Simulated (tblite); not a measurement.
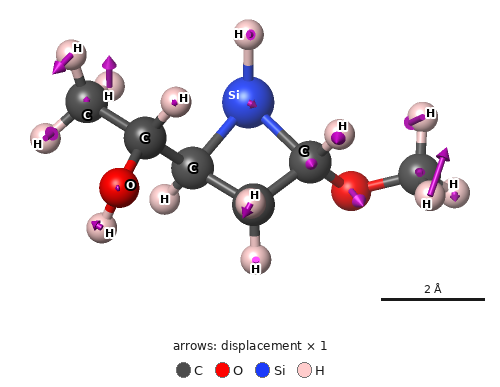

A relaxation of C$_{6}$H$_{14}$O$_{2}$Si. The starting structure is drawn; purple arrows show the displacements, at their true length. The two geometries are superimposed by the best rigid fit.

The picture is a ball-and-stick view, seen at a tilt.

These are results of tblite, GFN2-xTB geometry optimisation, gas phase, not measurements. 

> Which element moves most?

Hydrogen: up to 1.05 Å, against 0.68 Å for oxygen.

> What did the optimiser do to the structure, and how much energy did it gain?

The energy falls by 20.4 kcal/mol in 107 geometry steps. The largest move after the best rigid fit is that of an H atom, 1.05 Å. By element the largest moves are H 1.05 Å, O 0.68 Å, C 0.28 Å, Si 0.20 Å. Some distances before and after: C–Si 1.877 → 1.933 Å, C–Si 1.864 → 1.916 Å, C–C 1.490 → 1.539 Å, C–C 1.502 → 1.546 Å. Among the angles between lasting bonds that change: O–C–Si 108.0° → 117.0°, H–C–H 115.8° → 108.5°, C–O–C 105.6° → 112.7°. Among other motions, torsion angles change about C–O by about 50°, C–C by about 30°. Cost: 1.7 s on 1 thread of Arm Neoverse N1, with other jobs on the host.
